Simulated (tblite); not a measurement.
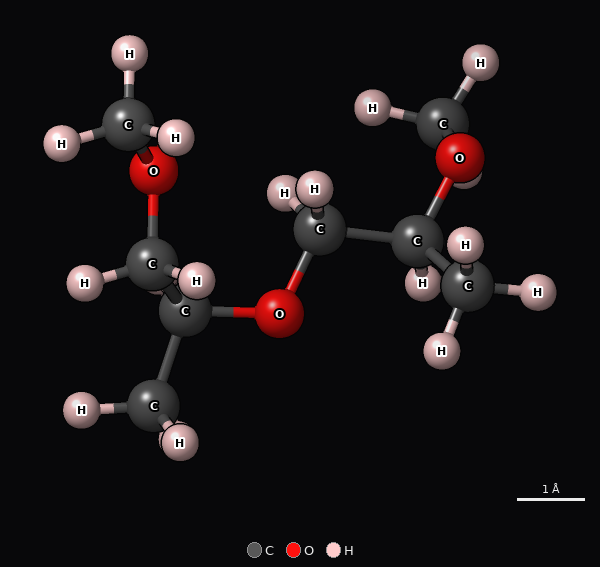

*The structure as given in the input (ball-and-stick view, seen at a tilt).*

Bond lengths as drawn: C–C 1.52 to 1.54 Å, C–H 1.08 to 1.11 Å and C–O 1.42 to 1.44 Å.

## Geometry relaxation, with input and output: C8H18O3

System: C8H18O3.
Method: GFN2-xTB geometry optimisation, gas phase (tblite 0.8.0).

### What the program printed
```
step      E/eV     max force
  0   -1047.28972    1.165
  1   -1047.34946    0.265
  2   -1047.36192    0.235
  3   -1047.37241    0.204
  4   -1047.37995    0.171
  5   -1047.38435    0.126
  6   -1047.38747    0.119
  7   -1047.39008    0.116
  8   -1047.39209    0.091
  9   -1047.39339    0.068
 10   -1047.39427    0.057
 11   -1047.39502    0.067
 12   -1047.39572    0.064
 13   -1047.39634    0.053
 14   -1047.39686    0.048
 15   -1047.39730    0.045
 16   -1047.39768    0.040
 17   -1047.39768    0.040
 18   -1047.39786    0.030
 19   -1047.39819    0.033
 20   -1047.39835    0.035
 21   -1047.39875    0.036
 22   -1047.39905    0.035
 23   -1047.39941    0.032
 24   -1047.39976    0.044
 25   -1047.40012    0.050
 26   -1047.40044    0.039
 27   -1047.40075    0.033
 28   -1047.40111    0.044
 29   -1047.40155    0.048
 30   -1047.40203    0.040
 31   -1047.40243    0.039
 32   -1047.40274    0.040
 33   -1047.40303    0.037
 34   -1047.40332    0.034
 35   -1047.40358    0.030
 36   -1047.40377    0.025
 37   -1047.40390    0.023
 38   -1047.40399    0.020
 39   -1047.40408    0.015
 40   -1047.40414    0.016
 41   -1047.40420    0.017
 42   -1047.40426    0.017
 43   -1047.40434    0.019
 44   -1047.40444    0.019
 45   -1047.40457    0.022
 46   -1047.40469    0.025
 47   -1047.40482    0.025
 48   -1047.40492    0.025
 49   -1047.40502    0.021
 50   -1047.40513    0.029
 51   -1047.40528    0.034
 52   -1047.40545    0.031
 53   -1047.40560    0.026
 54   -1047.40570    0.017
 55   -1047.40576    0.015
 56   -1047.40580    0.013
 57   -1047.40584    0.014
 58   -1047.40589    0.015
 59   -1047.40593    0.015
 60   -1047.40599    0.015
 61   -1047.40605    0.016
 62   -1047.40611    0.015
 63   -1047.40617    0.014
 64   -1047.40624    0.018
 65   -1047.40631    0.017
 66   -1047.40636    0.012
 67   -1047.40640    0.010
 68   -1047.40643    0.010
 69   -1047.40646    0.011
 70   -1047.40648    0.011
 71   -1047.40650    0.009
 72   -1047.40652    0.009
 73   -1047.40655    0.011
 74   -1047.40658    0.013
 75   -1047.40661    0.010
 76   -1047.40663    0.008
 77   -1047.40665    0.009
 78   -1047.40668    0.011
 79   -1047.40671    0.014
 80   -1047.40673    0.009
 81   -1047.40675    0.010
 82   -1047.40678    0.011
 83   -1047.40681    0.013
 84   -1047.40685    0.014
 85   -1047.40689    0.014
 86   -1047.40691    0.012
 87   -1047.40693    0.010
 88   -1047.40695    0.009
 89   -1047.40696    0.006
 90   -1047.40697    0.007
 91   -1047.40698    0.006
 92   -1047.40699    0.006
 93   -1047.40700    0.006
 94   -1047.40701    0.006
 95   -1047.40702    0.008
 96   -1047.40704    0.008
 97   -1047.40706    0.009
 98   -1047.40707    0.009
 99   -1047.40709    0.008
100   -1047.40711    0.008
101   -1047.40712    0.009
102   -1047.40714    0.009
103   -1047.40715    0.008
104   -1047.40716    0.009
105   -1047.40717    0.008
106   -1047.40717    0.006
107   -1047.40718    0.004
108   -1047.40718    0.005
109   -1047.40719    0.005
110   -1047.40719    0.004
111   -1047.40719    0.004
```

### Trajectory as extended XYZ (Å, eV, eV/Å), 8 of the 12 frames kept, from step=0 to step=111
```
29
Properties=species:S:1:pos:R:3:forces:R:3 step=0 energy=-1047.28972
C     3.0032    0.7155    1.8998   -0.8150  -0.2310   0.1550
O     1.9879   -0.1381    1.3655    0.6200   0.2980   0.0700
C     2.2588   -0.4791    0.0079   -0.9230   0.5100   0.4940
C     1.1006   -1.3363   -0.5476   -0.3870   0.1420  -0.1020
C     1.5648   -2.1189   -1.7620    0.2090  -0.0570  -0.7280
O    -0.0288   -0.5605   -0.9731    0.2480  -0.0360   0.6260
C    -0.7225    0.0880    0.0925    0.2450  -0.1600  -0.0970
C    -2.0463    0.6625   -0.4208   -0.1830   0.5240  -0.0590
C    -1.7991    1.7210   -1.4895   -0.4200   0.6690  -0.2050
O    -2.8065    1.2843    0.6284    0.1600  -0.5890  -0.1400
C    -3.5171    0.3591    1.4335    0.2330   0.4500   0.1170
H     2.7492    0.9265    2.9474   -0.0370  -0.2160  -0.2980
H     3.0097    1.6644    1.3591    0.1680   0.0470  -0.1130
H     3.9798    0.2347    1.8563    0.1270  -0.0090  -0.0790
H     2.3342    0.4557   -0.5792    0.0750  -0.2790  -0.0380
H     3.1934   -1.0254   -0.0225    0.3430  -0.2300  -0.2250
H     0.7628   -2.0538    0.2252    0.1480   0.2640   0.0550
H     1.8790   -1.4394   -2.5663   -0.0430  -0.1000   0.3330
H     2.3985   -2.7819   -1.5242   -0.1450   0.1290   0.0690
H     0.7502   -2.7168   -2.1693   -0.0040   0.0340   0.1630
H    -0.9152   -0.6273    0.9048    0.0560  -0.0640  -0.0640
H    -0.1188    0.9019    0.5097    0.0110   0.0180  -0.0130
H    -2.6425   -0.1309   -0.8759   -0.0940  -0.3030   0.0140
H    -2.7616    2.1392   -1.8348    0.3640  -0.2720   0.1800
H    -1.2739    1.3210   -2.3538    0.0150  -0.1480   0.2210
H    -1.2302    2.5556   -1.0765    0.0160  -0.1750   0.0150
H    -4.0985    0.9322    2.1643    0.1470   0.0370  -0.2260
H    -2.8302   -0.2912    1.9859   -0.0860  -0.0850  -0.0620
H    -4.2006   -0.2341    0.8262   -0.0490  -0.1680  -0.0620
29
Properties=species:S:1:pos:R:3:forces:R:3 step=20 energy=-1047.39835
C     2.9794    0.7050    1.8925    0.0010   0.0000   0.0030
O     1.9918   -0.1334    1.3537   -0.0090  -0.0100  -0.0100
C     2.2335   -0.4609    0.0049   -0.0010   0.0040  -0.0120
C     1.0838   -1.3215   -0.5433    0.0130   0.0090   0.0030
C     1.5495   -2.1066   -1.7650   -0.0080   0.0020   0.0050
O    -0.0252   -0.5492   -0.9528   -0.0010  -0.0020  -0.0170
C    -0.7106    0.0930    0.0981    0.0150  -0.0060   0.0090
C    -2.0383    0.6561   -0.4332    0.0070  -0.0190   0.0240
C    -1.7957    1.7286   -1.4872    0.0050  -0.0050   0.0070
O    -2.7848    1.2506    0.6132   -0.0160   0.0200  -0.0050
C    -3.5000    0.3573    1.4256   -0.0030   0.0060  -0.0050
H     2.7067    0.8853    2.9297   -0.0070  -0.0020   0.0120
H     3.0253    1.6600    1.3544    0.0070   0.0170   0.0010
H     3.9683    0.2319    1.8492    0.0140  -0.0080   0.0070
H     2.3241    0.4514   -0.6044   -0.0110  -0.0010   0.0050
H     3.1776   -1.0233   -0.0743   -0.0040   0.0230  -0.0040
H     0.7735   -2.0083    0.2621    0.0110  -0.0030  -0.0030
H     1.8746   -1.4134   -2.5358    0.0020  -0.0100  -0.0130
H     2.3712   -2.7658   -1.5017   -0.0090  -0.0150  -0.0070
H     0.7264   -2.6967   -2.1553   -0.0160   0.0000  -0.0060
H    -0.9024   -0.6292    0.9047   -0.0030  -0.0010   0.0130
H    -0.1173    0.9133    0.5189    0.0050   0.0170   0.0070
H    -2.6123   -0.1713   -0.8794   -0.0090  -0.0090  -0.0020
H    -2.7469    2.1197   -1.8354   -0.0160   0.0050  -0.0250
H    -1.2465    1.3023   -2.3196    0.0290  -0.0200  -0.0010
H    -1.2243    2.5431   -1.0531    0.0140   0.0220   0.0150
H    -4.0689    0.9718    2.1213   -0.0070  -0.0060  -0.0040
H    -2.8424   -0.3093    1.9944    0.0030   0.0050   0.0000
H    -4.1900   -0.2524    0.8289   -0.0060  -0.0140   0.0060
29
Properties=species:S:1:pos:R:3:forces:R:3 step=30 energy=-1047.40203
C     2.9809    0.7022    1.8974   -0.0080   0.0000   0.0090
O     1.9949   -0.1302    1.3457   -0.0050  -0.0110  -0.0140
C     2.2336   -0.4434   -0.0079   -0.0060  -0.0090  -0.0150
C     1.0882   -1.3157   -0.5489   -0.0070  -0.0030   0.0030
C     1.5364   -2.1110   -1.7729   -0.0120   0.0180   0.0150
O    -0.0307   -0.5486   -0.9439   -0.0010  -0.0160  -0.0250
C    -0.7101    0.0966    0.1109    0.0320  -0.0130   0.0010
C    -2.0383    0.6543   -0.4271    0.0020  -0.0130   0.0190
C    -1.7787    1.7198   -1.4838   -0.0030   0.0050  -0.0090
O    -2.8032    1.2523    0.6036   -0.0060   0.0070   0.0160
C    -3.5076    0.3571    1.4241    0.0030  -0.0090   0.0070
H     2.6992    0.8779    2.9328   -0.0170  -0.0130   0.0290
H     3.0327    1.6626    1.3696    0.0220  -0.0010  -0.0220
H     3.9684    0.2252    1.8643    0.0090   0.0080  -0.0190
H     2.3038    0.4748   -0.6112   -0.0060  -0.0050   0.0070
H     3.1863   -0.9885   -0.0975   -0.0060   0.0010  -0.0160
H     0.7903   -2.0066    0.2574    0.0070   0.0150   0.0290
H     1.8748   -1.4324   -2.5514   -0.0010   0.0050   0.0150
H     2.3421   -2.7918   -1.5113   -0.0210   0.0230   0.0020
H     0.6964   -2.6831   -2.1570    0.0060   0.0140   0.0050
H    -0.8932   -0.6201    0.9237   -0.0160  -0.0170   0.0030
H    -0.1158    0.9204    0.5225    0.0090   0.0260   0.0080
H    -2.6042   -0.1767   -0.8764   -0.0100  -0.0190  -0.0100
H    -2.7205    2.0996   -1.8672   -0.0370  -0.0010  -0.0160
H    -1.2017    1.2864   -2.2932    0.0360  -0.0030  -0.0100
H    -1.2282    2.5449   -1.0421    0.0180   0.0100   0.0130
H    -4.0879    0.9643    2.1170    0.0090   0.0240  -0.0230
H    -2.8384   -0.2923    1.9981    0.0030  -0.0160   0.0110
H    -4.1893   -0.2700    0.8356    0.0110  -0.0080  -0.0120
29
Properties=species:S:1:pos:R:3:forces:R:3 step=50 energy=-1047.40513
C     2.9918    0.6919    1.8977    0.0100   0.0000  -0.0020
O     2.0084   -0.1411    1.3423    0.0080   0.0060  -0.0030
C     2.2284   -0.4294   -0.0195   -0.0010   0.0010  -0.0030
C     1.0852   -1.3140   -0.5416   -0.0060   0.0030  -0.0070
C     1.5222   -2.1079   -1.7678    0.0040   0.0000  -0.0050
O    -0.0398   -0.5568   -0.9352   -0.0090   0.0010   0.0080
C    -0.7122    0.0925    0.1203   -0.0060   0.0030   0.0030
C    -2.0372    0.6523   -0.4242    0.0110   0.0020  -0.0180
C    -1.7669    1.7136   -1.4834    0.0080   0.0100  -0.0110
O    -2.8085    1.2546    0.5982    0.0060  -0.0270  -0.0080
C    -3.5089    0.3583    1.4202   -0.0090  -0.0080   0.0100
H     2.7081    0.8589    2.9349    0.0050  -0.0010  -0.0050
H     3.0439    1.6542    1.3726   -0.0060  -0.0010   0.0040
H     3.9814    0.2193    1.8598    0.0050  -0.0040  -0.0050
H     2.2674    0.4970   -0.6125   -0.0060   0.0110   0.0110
H     3.1891   -0.9533   -0.1409   -0.0040  -0.0120   0.0120
H     0.7995   -1.9953    0.2776    0.0050  -0.0040  -0.0090
H     1.8722   -1.4244   -2.5365    0.0000  -0.0080  -0.0130
H     2.3161   -2.8036   -1.5138    0.0040   0.0040   0.0130
H     0.6727   -2.6606   -2.1582    0.0030   0.0020  -0.0010
H    -0.9001   -0.6248    0.9321   -0.0090   0.0030   0.0040
H    -0.1136    0.9146    0.5310   -0.0080   0.0040   0.0020
H    -2.5995   -0.1811   -0.8764   -0.0010   0.0070   0.0090
H    -2.7024    2.0586   -1.9148    0.0020  -0.0020   0.0050
H    -1.1385    1.2898   -2.2601    0.0030  -0.0040  -0.0030
H    -1.2605    2.5595   -1.0271   -0.0050   0.0060   0.0060
H    -4.1173    0.9662    2.0869   -0.0080   0.0200   0.0030
H    -2.8387   -0.2660    2.0209    0.0040  -0.0020   0.0060
H    -4.1622   -0.2950    0.8281    0.0020  -0.0070  -0.0050
29
Properties=species:S:1:pos:R:3:forces:R:3 step=60 energy=-1047.40599
C     3.0052    0.6859    1.8949    0.0000  -0.0020  -0.0030
O     2.0177   -0.1483    1.3481   -0.0020   0.0030  -0.0020
C     2.2237   -0.4256   -0.0183    0.0030   0.0000   0.0030
C     1.0829   -1.3135   -0.5406   -0.0030   0.0070   0.0090
C     1.5232   -2.1060   -1.7668   -0.0010  -0.0010   0.0040
O    -0.0464   -0.5613   -0.9307    0.0000   0.0100   0.0030
C    -0.7184    0.0892    0.1243   -0.0090   0.0040  -0.0050
C    -2.0391    0.6529   -0.4263    0.0040  -0.0010  -0.0080
C    -1.7654    1.7156   -1.4838    0.0030   0.0040  -0.0020
O    -2.8133    1.2543    0.5938   -0.0040  -0.0110  -0.0100
C    -3.5123    0.3599    1.4191   -0.0090   0.0000   0.0050
H     2.7339    0.8496    2.9359    0.0020  -0.0050  -0.0040
H     3.0472    1.6497    1.3717   -0.0020   0.0020   0.0050
H     3.9960    0.2168    1.8435    0.0000  -0.0030  -0.0060
H     2.2518    0.5075   -0.6017    0.0050  -0.0070  -0.0020
H     3.1852   -0.9451   -0.1510    0.0040   0.0040  -0.0020
H     0.8022   -1.9993    0.2761   -0.0020   0.0000   0.0090
H     1.8765   -1.4252   -2.5364    0.0000  -0.0020  -0.0030
H     2.3149   -2.8019   -1.5070    0.0120   0.0010   0.0010
H     0.6752   -2.6594   -2.1588   -0.0050   0.0000  -0.0050
H    -0.9148   -0.6277    0.9350    0.0080   0.0050  -0.0080
H    -0.1194    0.9096    0.5389   -0.0050  -0.0100  -0.0070
H    -2.6008   -0.1796   -0.8809    0.0030   0.0040   0.0040
H    -2.6978    2.0420   -1.9359    0.0010  -0.0040   0.0030
H    -1.1135    1.3003   -2.2457    0.0000  -0.0010   0.0010
H    -1.2860    2.5731   -1.0199    0.0070  -0.0040   0.0080
H    -4.1384    0.9716    2.0657   -0.0100   0.0040   0.0110
H    -2.8424   -0.2457    2.0396   -0.0010   0.0060   0.0010
H    -4.1476   -0.3115    0.8277    0.0010  -0.0040  -0.0010
29
Properties=species:S:1:pos:R:3:forces:R:3 step=80 energy=-1047.40673
C     3.0210    0.6810    1.8917   -0.0030  -0.0040  -0.0030
O     2.0231   -0.1415    1.3460   -0.0060  -0.0030   0.0030
C     2.2228   -0.4203   -0.0209    0.0030   0.0020   0.0050
C     1.0802   -1.3095   -0.5376    0.0050   0.0070   0.0030
C     1.5229   -2.1059   -1.7609   -0.0020   0.0040   0.0020
O    -0.0486   -0.5576   -0.9297    0.0010   0.0000   0.0020
C    -0.7276    0.0865    0.1250   -0.0010  -0.0020  -0.0010
C    -2.0462    0.6492   -0.4317    0.0020   0.0010   0.0010
C    -1.7621    1.7167   -1.4813    0.0020   0.0010  -0.0020
O    -2.8303    1.2511    0.5802    0.0010  -0.0020   0.0030
C    -3.5215    0.3613    1.4172   -0.0010  -0.0020   0.0010
H     2.7687    0.8224    2.9407    0.0020   0.0010  -0.0040
H     3.0542    1.6557    1.3884    0.0020  -0.0010   0.0010
H     4.0101    0.2119    1.8124   -0.0010   0.0000  -0.0030
H     2.2491    0.5112   -0.6068   -0.0010   0.0000   0.0030
H     3.1842   -0.9392   -0.1569    0.0020   0.0000   0.0000
H     0.7990   -1.9926    0.2817    0.0060   0.0070   0.0010
H     1.8714   -1.4264   -2.5338   -0.0010   0.0000  -0.0030
H     2.3205   -2.7945   -1.4985   -0.0040  -0.0010  -0.0020
H     0.6781   -2.6661   -2.1505   -0.0010  -0.0030   0.0030
H    -0.9239   -0.6348    0.9314   -0.0060   0.0010  -0.0010
H    -0.1329    0.9070    0.5454    0.0030  -0.0080  -0.0030
H    -2.6036   -0.1829   -0.8922    0.0020   0.0030   0.0000
H    -2.6887    2.0411   -1.9460   -0.0030   0.0020   0.0010
H    -1.0963    1.3083   -2.2346    0.0010  -0.0030  -0.0050
H    -1.2938    2.5727   -1.0036    0.0040   0.0040  -0.0030
H    -4.1688    0.9753    2.0413   -0.0050  -0.0060   0.0000
H    -2.8472   -0.2142    2.0611    0.0020   0.0020  -0.0010
H    -4.1338   -0.3378    0.8336   -0.0010   0.0000   0.0020
29
Properties=species:S:1:pos:R:3:forces:R:3 step=90 energy=-1047.40697
C     3.0276    0.6795    1.8916   -0.0010  -0.0020  -0.0030
O     2.0242   -0.1356    1.3450   -0.0010  -0.0030   0.0020
C     2.2233   -0.4150   -0.0219    0.0010   0.0000   0.0020
C     1.0805   -1.3059   -0.5353    0.0030   0.0000   0.0010
C     1.5194   -2.1058   -1.7578   -0.0010   0.0020   0.0040
O    -0.0502   -0.5572   -0.9279    0.0020  -0.0020   0.0010
C    -0.7323    0.0839    0.1264    0.0020  -0.0010   0.0010
C    -2.0475    0.6509   -0.4336   -0.0010   0.0010   0.0000
C    -1.7600    1.7184   -1.4824    0.0000   0.0010  -0.0010
O    -2.8349    1.2511    0.5768   -0.0030   0.0000   0.0000
C    -3.5226    0.3593    1.4149    0.0000  -0.0010  -0.0010
H     2.7835    0.8106    2.9439    0.0020   0.0020  -0.0060
H     3.0593    1.6593    1.3981    0.0010  -0.0040   0.0000
H     4.0149    0.2090    1.7994   -0.0010   0.0020   0.0030
H     2.2499    0.5159   -0.6086   -0.0030   0.0010   0.0010
H     3.1843   -0.9348   -0.1574    0.0020   0.0020  -0.0030
H     0.8031   -1.9861    0.2875   -0.0020   0.0010  -0.0040
H     1.8617   -1.4282   -2.5354   -0.0020  -0.0050   0.0030
H     2.3198   -2.7921   -1.4974   -0.0030   0.0040  -0.0010
H     0.6736   -2.6697   -2.1403    0.0040   0.0010   0.0010
H    -0.9355   -0.6402    0.9285    0.0010  -0.0040   0.0010
H    -0.1359    0.8995    0.5531   -0.0020   0.0040   0.0000
H    -2.6041   -0.1802   -0.8970   -0.0010   0.0020  -0.0020
H    -2.6863    2.0463   -1.9452   -0.0020   0.0040   0.0010
H    -1.0975    1.3075   -2.2373    0.0010  -0.0030  -0.0010
H    -1.2870    2.5729   -1.0064    0.0030  -0.0010   0.0020
H    -4.1830    0.9689    2.0297    0.0030   0.0000  -0.0020
H    -2.8461   -0.2032    2.0679   -0.0020   0.0010   0.0010
H    -4.1223   -0.3511    0.8319    0.0020  -0.0010   0.0000
29
Properties=species:S:1:pos:R:3:forces:R:3 step=111 energy=-1047.40719
C     3.0380    0.6759    1.8901   -0.0010   0.0000  -0.0010
O     2.0325   -0.1394    1.3480    0.0000   0.0000  -0.0010
C     2.2218   -0.4093   -0.0222    0.0000   0.0000  -0.0010
C     1.0789   -1.3019   -0.5325    0.0010  -0.0010   0.0000
C     1.5158   -2.1065   -1.7524    0.0010  -0.0010   0.0010
O    -0.0513   -0.5534   -0.9264    0.0000  -0.0030   0.0010
C    -0.7384    0.0816    0.1281    0.0000   0.0000   0.0000
C    -2.0502    0.6517   -0.4366   -0.0010   0.0000  -0.0020
C    -1.7555    1.7208   -1.4818    0.0000   0.0020   0.0010
O    -2.8434    1.2498    0.5702    0.0030   0.0020  -0.0010
C    -3.5250    0.3556    1.4109    0.0010   0.0020  -0.0010
H     2.7987    0.8078    2.9433   -0.0010   0.0020  -0.0010
H     3.0675    1.6552    1.3957    0.0010   0.0000   0.0010
H     4.0251    0.2058    1.7943    0.0000  -0.0010   0.0000
H     2.2384    0.5257   -0.6026   -0.0010   0.0000  -0.0010
H     3.1848   -0.9223   -0.1692    0.0000   0.0000  -0.0010
H     0.8010   -1.9794    0.2923    0.0020  -0.0010   0.0000
H     1.8504   -1.4319   -2.5358    0.0000   0.0000   0.0010
H     2.3211   -2.7868   -1.4921    0.0010   0.0000   0.0010
H     0.6714   -2.6775   -2.1272    0.0000   0.0010  -0.0010
H    -0.9459   -0.6478    0.9246    0.0010   0.0000   0.0010
H    -0.1445    0.8951    0.5626    0.0010   0.0000   0.0010
H    -2.6052   -0.1776   -0.9051   -0.0020  -0.0010  -0.0030
H    -2.6805    2.0621   -1.9377   -0.0010   0.0000   0.0010
H    -1.1020    1.3054   -2.2421   -0.0010   0.0000   0.0020
H    -1.2696    2.5672   -1.0045    0.0020   0.0020   0.0010
H    -4.2005    0.9611    2.0131   -0.0030   0.0000   0.0000
H    -2.8461   -0.1890    2.0763    0.0010  -0.0010   0.0010
H    -4.1072   -0.3701    0.8295   -0.0020  -0.0010   0.0010
```

This output came from the following input.

### Input
```
{"job": {"xc": "GFN2-xTB", "basis": "xTB", "kind": "relax"}, "charge": 0, "multiplicity": 1}
C      3.003200     0.715500     1.899800
O      1.987900    -0.138100     1.365500
C      2.258800    -0.479100     0.007900
C      1.100600    -1.336300    -0.547600
C      1.564800    -2.118900    -1.762000
O     -0.028800    -0.560500    -0.973100
C     -0.722500     0.088000     0.092500
C     -2.046300     0.662500    -0.420800
C     -1.799100     1.721000    -1.489500
O     -2.806500     1.284300     0.628400
C     -3.517100     0.359100     1.433500
H      2.749200     0.926500     2.947400
H      3.009700     1.664400     1.359100
H      3.979800     0.234700     1.856300
H      2.334200     0.455700    -0.579200
H      3.193400    -1.025400    -0.022500
H      0.762800    -2.053800     0.225200
H      1.879000    -1.439400    -2.566300
H      2.398500    -2.781900    -1.524200
H      0.750200    -2.716800    -2.169300
H     -0.915200    -0.627300     0.904800
H     -0.118800     0.901900     0.509700
H     -2.642500    -0.130900    -0.875900
H     -2.761600     2.139200    -1.834800
H     -1.273900     1.321000    -2.353800
H     -1.230200     2.555600    -1.076500
H     -4.098500     0.932200     2.164300
H     -2.830200    -0.291200     1.985900
H     -4.200600    -0.234100     0.826200
```

The first line tells a small driver script what to run in tblite; the rest is the geometry in Å.

Launch command:
```bash
OMP_NUM_THREADS=1 python <driver script> task.json out
```

### Results in brief

```json
{"quantity": "outcome", "value": "converged"}
{"quantity": "total energy", "value": "−1047.4072 eV"}
{"quantity": "hardware", "value": "1 CPU thread, shared host"}
{"quantity": "wall time", "value": "1.6 s"}
{"quantity": "peak memory", "value": "0.23 GiB"}
```

Hardware: one thread of Arm Neoverse N1. The machine was shared with other jobs.
